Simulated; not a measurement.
```
CELL_PARAMETERS angstrom
4.11196 0.00000 0.00000
0.00000 4.11196 0.00000
0.00000 0.00000 10.12909
ATOMIC_POSITIONS crystal
Sr 0.00000 0.00000 0.00000
Sr 0.50000 0.50000 0.50000
Ni 0.50000 0.00000 0.25000
Ni 0.00000 0.50000 0.75000
Ni 0.00000 0.50000 0.25000
Ni 0.50000 0.00000 0.75000
As 0.00000 0.00000 0.63799
As 0.50000 0.50000 0.13799
As 0.00000 0.00000 0.36201
As 0.50000 0.50000 0.86201
```

Space group I4/mmm; a generated structure, not necessarily the stable one; computed without spin polarisation.

All numbers below come from DFT PBEsol, scalar-relativistic, plane waves, PAW.

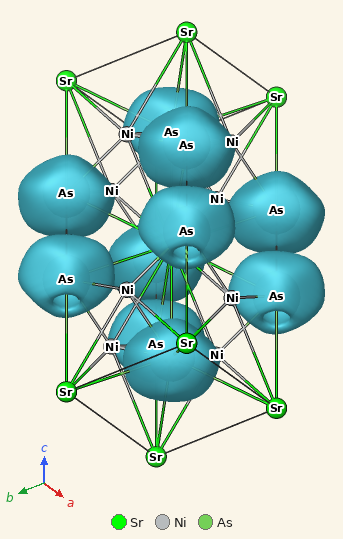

SrNi₂As₂. Isosurface of the electron localisation function at 0.55 (cyan), seen at an oblique angle. Core shells and regions of very low density are left out. Sticks mark near contacts.

In a PAW calculation such maps are meaningful between the atoms, not at the nuclei.

> What do the ELF domains correspond to?

At this value the surface marks out four regions wrapped around As (the valence shell of each), counted in one cell of 10 atoms. Regions shared between cells count once. Profiles from the grid: Ni–As (2.35 Å): the ELF is about 0.45 at the midpoint. Sr–As (3.23 Å): the ELF is about 0.15 at the midpoint; no localised pair shows between them.

> Which way does charge flow, and how much by Bader's partition?

Electrons move from Sr towards As. Bader charges: Sr +1.30, Ni −0.10 and As −0.55 e.

The PBEsol single point behind this (5 atoms in its input) took 1.8 min of wall time on 2 threads of Arm Neoverse V1, with a peak memory of 1.3 GiB. Launch command: `dft run input.yaml --threads 2 --pin off --max-ram 5120MiB --backend cpu --events-out ev --progress --plain --runs-dir out`. The host was shared, and the program was a development build.
